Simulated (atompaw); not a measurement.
# Pm: generating and testing a PAW (atompaw) potential

Do these settings give a usable potential? It is generated, then checked for scattering, ghosts and hardness.

The numbers are computed with atompaw 4.2.0.5 (PBEsol, scalar-relativistic, spin-unpolarised reference atom).

1 further run of the same task is left out (set aside as unsound or not needed).

## Step 1: The design

The settings as typed:

| Quantity | Value |
| --- | --- |
| element | promethium (Pm, Z = 61) |
| type | PAW |
| frozen core | [Kr] 4d10 |
| valence charge | 15 |
| reference configuration | 4f5 5s2 5p6 5d0 6s2 6p0 |
| partial waves | 5s (bound): rc 1.70 bohr; 6s (bound): rc 3.00 bohr; 5p (bound): rc 2.15 bohr; 6p (bound, empty): rc 2.50 bohr; 5d (bound, empty): rc 3.00 bohr; 5d channel at 0.35 Ry: rc 3.00 bohr; 4f (bound): rc 1.75 bohr; 4f channel at 3.8 Ry: rc 1.75 bohr |
| local potential | troulliermartins scheme with l = 4 at 0 Ry, radius 2.75 bohr |
| core correction | smooth core density matched at 1.85 bohr |
| augmentation charge | sinc compensation charge, radius 2.40 bohr; PAW radius 3.00 bohr; waves and projectors: custom rrkj gramschmidtortho |

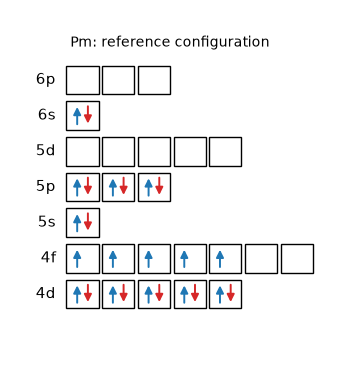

The outer shells as boxes. The arrows follow Hund's rule for the drawing; the calculation itself is spin-unpolarised.

The nodes and maxima of the atom's own shells, from an earlier all-electron run, set the scale for the radii.

All-electron outer shells of the reference configuration (PBEsol, scalar-relativistic, ld1.x):

```tsv
shell	level (eV)	outermost node (bohr)	outermost maximum (bohr)
4p	-236.42	0.31	0.58
4d	-122.65	0.29	0.60
5s	-41.90	0.70	1.29
5p	-22.68	0.75	1.46
6s	-3.56	1.73	3.72
4f	-2.19	–	0.64
5d	-1.82	0.86	2.20
6p	-1.20	2.09	4.96
```

## Step 2: Generating the potential

Pm.input

```
Pm 61
GGA-PBESOL scalarrelativistic loggrid 2001 logderivrange -5 5 251
6 6 5 4 0 0
6 1 0
5 2 0
4 3 5
0 0 0
c
c
c
c
v
v
c
c
c
v
v
c
c
v
v
3
3.00 2.40 2.75 1.85
n
n
y
0.35
n
y
3.8
n
custom rrkj gramschmidtortho sinc
4 0 troulliermartins
1.70
3.00
2.15
2.50
3.00
3.00
1.75
1.75
PWSCFOUT
UPFDX 0.0125d0 UPFXMIN -7.d0 UPFZMESH 61.d0
END
```

The run is started by

```
$ atompaw < Pm.input > Pm.log
```

What the program wrote to the file Pm (summary file):

```text
 Completed calculations for Pm (AE)

 Exchange-correlation type: GGA, Perdew-Burke-Ernzerhof modified (PBEsol)

 Radial integration grid is logarithmic 
 r0 =   1.1058793E-04 h =   6.7458638E-03   n =      2001 rmax =   8.0000000E+01

 Scalar relativistic calculation

 AEatom converged in  78 iterations
   nz     =  61.00
   delta  =       4.144053789472E-15

 All Electron Orbital energies:         
  n  l      occupancy      energy
  1  0      2.0000000E+00 -3.3077984E+03
  2  0      2.0000000E+00 -5.3782798E+02
  3  0      2.0000000E+00 -1.1726572E+02
  4  0      2.0000000E+00 -2.3298835E+01
  5  0      2.0000000E+00 -3.0796889E+00
  6  0      2.0000000E+00 -2.6172167E-01
  2  1      6.0000000E+00 -4.8034551E+02
  3  1      6.0000000E+00 -9.9219355E+01
  4  1      6.0000000E+00 -1.7376453E+01
  5  1      6.0000000E+00 -1.6672451E+00
  6  1      0.0000000E+00 -8.8514850E-02
  3  2      1.0000000E+01 -7.4476103E+01
  4  2      1.0000000E+01 -9.0147557E+00
  5  2      0.0000000E+00 -1.3375695E-01
  4  3      5.0000000E+00 -1.6098987E-01

 Total energy
   Total                    :   -20033.93941662754514

 ---
 Completed calculations for Pm (SC)

 Exchange-correlation type: GGA, Perdew-Burke-Ernzerhof modified (PBEsol)

 Radial integration grid is logarithmic 
 r0 =   1.1058793E-04 h =   6.7458638E-03   n =      2001 rmax =   8.0000000E+01

 Scalar relativistic calculation

 SCatom converged in   4 iterations
   nz     =  61.00
   delta  =       1.413542725762E-16

 Valence Electron Orbital energies:         
  n  l      occupancy      energy
   5  0      2.0000000E+00 -3.0796889E+00
   6  0      2.0000000E+00 -2.6172167E-01
   5  1      6.0000000E+00 -1.6672451E+00
   6  1      0.0000000E+00 -8.8514850E-02
   5  2      0.0000000E+00 -1.3375695E-01
   4  3      5.0000000E+00 -1.6098987E-01

 Total energy
   Total                    :   -20033.93941662889483
   Valence                  :     -561.66890933350680

 PAW parameters: 
       lmax =            3
         rc =    3.0147036244253580     
        irc =         1515
   rc_shape =    2.4130195122815716     
    rc_vloc =    2.7615771102315416     
    rc_core =    1.8547991074136723     
   Vloc: Norm-conserving Troullier-Martins with l= 4;e=   0.0000E+00
   Projector type: RRKJ pseudization + Gram-Schmidt ortho.
   Sinc^2 compensation charge shape zeroed at   2.4130E+00

 Number of basis functions     8
 No.   n  nodes  l      Energy         Cp coeff         Occ
  1    5    4    0   -0.3079689E+01  0.1000000E+01  0.2000000E+01
  2    6    5    0   -0.2617217E+00  0.9722938E+00  0.2000000E+01
  3    5    3    1   -0.1667245E+01  0.1000000E+01  0.6000000E+01
  4    6    4    1   -0.8851485E-01 -0.2299361E+00  0.0000000E+00
  5    5    2    2   -0.1337569E+00  0.1000000E+01  0.0000000E+00
  6  999    3    2    0.3500000E+00  0.9168327E-01  0.0000000E+00
  7    4    0    3   -0.1609899E+00  0.1000000E+01  0.5000000E+01
  8  999    1    3    0.3800000E+01  0.3212836E+00  0.0000000E+00

 Eigenvalues of overlap operator (in the basis of projectors):
    1        8.76519471E-02
    2        2.73080534E-01
    3        3.64844101E-01
    4        4.46242149E-01
    5        9.76430084E+00
    6        4.27292767E+01
    7        8.97007832E+01
    8        9.96545824E+01

 Orbital leakage outside PAW augmentation regions
   orb  is_core?  %out_of_sphere
   1 0    T           0.00
   2 0    T           0.00
   3 0    T           0.00
   4 0    T           0.00
   5 0    F           0.60
   6 0    F          82.38
   2 1    T           0.00
   3 1    T           0.00
   4 1    T           0.00
   5 1    F           3.18
   6 1    F          95.16
   3 2    T           0.00
   4 2    T           0.00
   5 2    F          48.42
   4 3    F           2.18

 Summary of PAW energies
   Total valence energy     :   -561.67005216109419
   Smooth energy            :     26.30928277319286
   One center               :   -587.97933493428707
   Smooth kinetic           :     36.27643021072780
   Vloc energy              :     -3.59592835318943
   Smooth exch-corr         :    -14.51308045159088
   One-center xc            :   -435.50460007020530
```

It took 87 s on 1 thread of Intel Xeon Platinum 8175M at 2.50GHz, shared host.

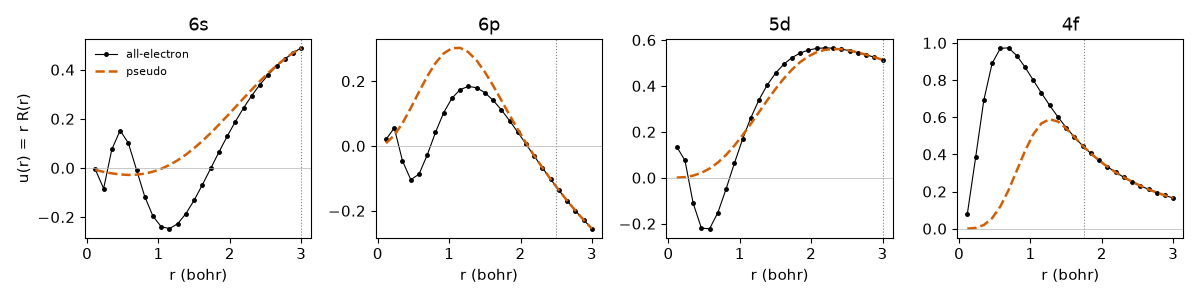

All-electron and pseudo partial waves (6s, 6p, 5d, 4f), with the matching radii dotted. The curves join 26 sampled radii, too few to resolve the innermost nodes.

## Step 3: Does it scatter like the atom?

Taken from the files of the generation run. The phase is arctan(r·u′/u) with u = r·R, unwrapped, with energies in Ry. A pole is an energy at which the radial function vanishes at the test radius. The pseudo phase is shifted by a multiple of π to meet the all-electron one at the reference energy. Levels narrower than the energy grid can be missing from the poles. The last column is the largest difference on the grid between −1 and +1 Ry.

| channel | radius (bohr) | reference (Ry) | poles AE | poles PS | window around the reference with phases within 0.05 rad (Ry) | largest difference near zero (rad) |
| --- | --- | --- | --- | --- | --- | --- |
| s | 3.02 | -0.26 | -3.02, 2.54 | -3.02, 2.08 | below 2.1 | 0.026 |
| p | 3.02 | -0.09 | -1.49, 3.78 | -1.49, 3.31 | below 3.6 | 0.027 |
| d | 3.02 | -0.13 | 0.67 | 0.67 | below 2.5 | 0.000 |
| f | 3.02 | -0.16 | -0.11, 3.31 | -0.11, 3.31 | below 1.3 | 0.020 |

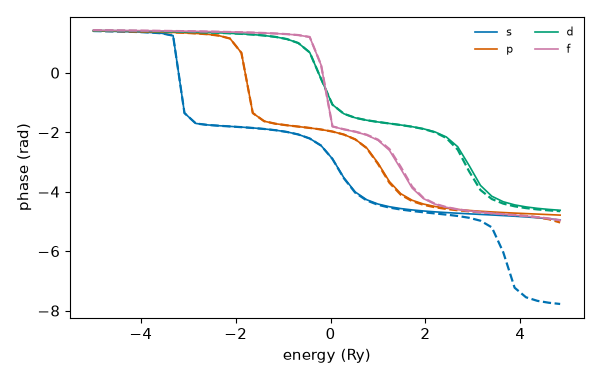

All-electron (solid) and pseudo (dashed) phases against energy.

## Step 4: Plane-wave convergence, by spherical Bessel functions

A separate test, outside the generator: the pseudo-atom's Hamiltonian at the reference potential is diagonalised in spherical Bessel functions j_l(qr) that vanish at 20 bohr, with q² up to the cutoff.

All-electron valence levels (Ry): 5s -3.0797, 6s -0.2617, 5p -1.6672, 6p -0.0885, 5d -0.1338, 4f -0.1610. The lowest levels of each channel (Ry) by cutoff; the last column sums, over occupied levels, occupation times the distance from the level at 400 Ry. A positive value at high cutoff is not a bound level.

| cutoff (Ry) | s #1 | s #2 | p #1 | p #2 | d #1 | f #1 | Σ f·Δε (mRy) |
| --- | --- | --- | --- | --- | --- | --- | --- |
| 8 | -3.0596 | -0.2617 | -1.6177 | -0.0751 | -0.1292 | 0.0922 | 1603.8 |
| 15 | -3.0784 | -0.2617 | -1.6657 | -0.0868 | -0.1336 | 0.0922 | 1277.7 |
| 25 | -3.0795 | -0.2617 | -1.6670 | -0.0884 | -0.1338 | 0.0838 | 1225.3 |
| 45 | -3.0796 | -0.2617 | -1.6672 | -0.0885 | -0.1338 | -0.1601 | 4.4 |
| 60 | -3.0796 | -0.2617 | -1.6672 | -0.0885 | -0.1338 | -0.1605 | 2.5 |
| 70 | -3.0796 | -0.2617 | -1.6672 | -0.0885 | -0.1338 | -0.1608 | 0.8 |
| 90 | -3.0796 | -0.2617 | -1.6672 | -0.0885 | -0.1338 | -0.1609 | 0.4 |
| 400 | -3.0797 | -0.2617 | -1.6672 | -0.0885 | -0.1338 | -0.1610 | 0.0 |

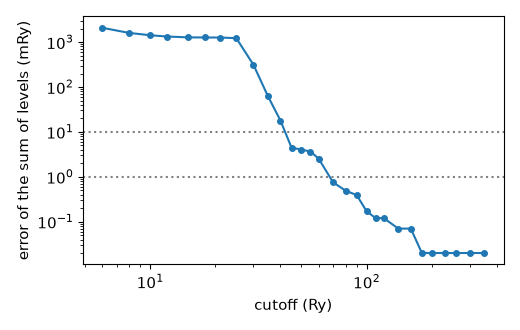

Occupation-weighted error of the valence levels against the cutoff; the dotted lines mark 10 and 1 mRy.

The sum stays within 10 mRy from 45 Ry and within 1 mRy from 70 Ry. The sum leaves out empty levels, which can need more. Ghost test: no level below the all-electron spectrum of its channel (s, p, d, f tested).

## Step 5: What came out

| quantity | value |
| --- | --- |
| cutoffs for 10 and 1 mRy, occupied levels | 45 Ry and 70 Ry |
| bound ghosts | none found |
| largest phase difference near zero energy, channels read | 0.027 rad |
| lowest eigenvalue of the overlap (Bessel basis) | 0.208 (p) |
| share of valence orbitals outside the PAW sphere | 5s 1 %, 6s 82 %, 5p 3 %, 6p 95 %, 5d 48 %, 4f 2 % |
| UPF file | written |

What this shows: By its cutoff, 45 Ry for the looser tolerance, it is of middling hardness. The slowest occupied level is 4f: taken alone it needs 45 Ry to come within 1 mRy, against 18 Ry for 5s. The Bessel-basis test finds no level below the valence levels. Near zero energy the phases of the channels with partial waves agree within 0.027 rad.
